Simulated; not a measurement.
## B³⁺: atomic calculation

The boron ion B³⁺ in the configuration 1s1 2p1 (high spin). Computed at this level: scalar-relativistic Kohn-Sham, exchange-only LDA, spin-polarised, spherical densities, finite nucleus (the in-house radial solver).

**The input**
```
Z 5
configuration 1s1 2p1
relativity scalar-relativistic
functional lda,
spin polarised
nucleus finite rms 2.406 fm
c 137.035999084
```

Energies in input and log are in hartree, lengths in bohr (the nuclear radius in fm).

Hardware: 1 thread of Arm Neoverse N1, 40 GiB of memory available, shared host.

The run was one of a batch that the task file lists, launched with:
```bash
python <driver script> task.json out
```

**Log**
```
1s      1   1.0000         -10.21136016
2p      1   1.0000          -1.75555216
Etot -14.330254050609001
Ekin 14.338689745524976
Encl -29.88200957378407
Eh 2.9384797102284512
Exc -1.7254139325783573
err 1.1020106515161226e-09
it 11
```

**Orbitals**

```tsv
orbital	occupation	energy (eV)	⟨r⟩ (bohr)	outer maximum (bohr)
1s up	1	−277.865	0.3068	0.202
2p up	1	−47.771	1.205	0.950
```

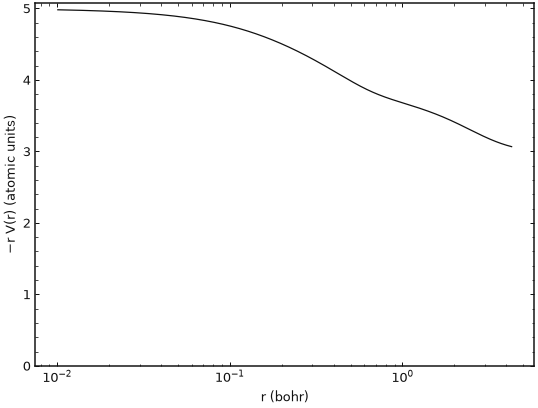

**Figure 1.** The screened charge −r V(r) of the Kohn-Sham potential of spin up. Close to the nucleus it reaches 4.98, near the nuclear charge 5; inside the finite nucleus, left of the plot, it would fall to zero. It falls through 4, midway between the nuclear and the ionic charge, at r = 0.49 bohr, and stands at 3.07 at the end of the plot (r = 4.3 bohr); the net charge is +3. The exact potential would level off one unit above the net charge.

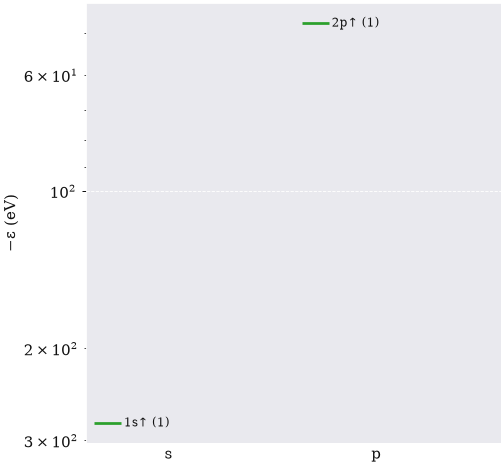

**Figure 2.** All occupied levels, on a logarithmic scale of binding energy, are drawn (occupations in brackets, up spins at the left of each column and down spins at the right). The highest occupied level is 2p up at −47.8 eV. From the top down the occupied levels run 2p up (−47.8 eV), 1s up (−277.9 eV).

**Summary**

| quantity | value |
| --- | --- |
| outcome | converged |
| total energy | −14.330254 hartree |
| kinetic energy | 14.338690 hartree |
| electron–nucleus energy | −29.882010 hartree |
| Hartree energy | 2.938480 hartree |
| exchange–correlation energy | −1.725414 hartree |
| radius at density 0.001 e/bohr³ | 2.45 bohr |
| SCF iterations | 11 |

Run time: the run behind this took 0.04 s of wall time on one thread of Arm Neoverse N1. The machine was shared with other jobs.
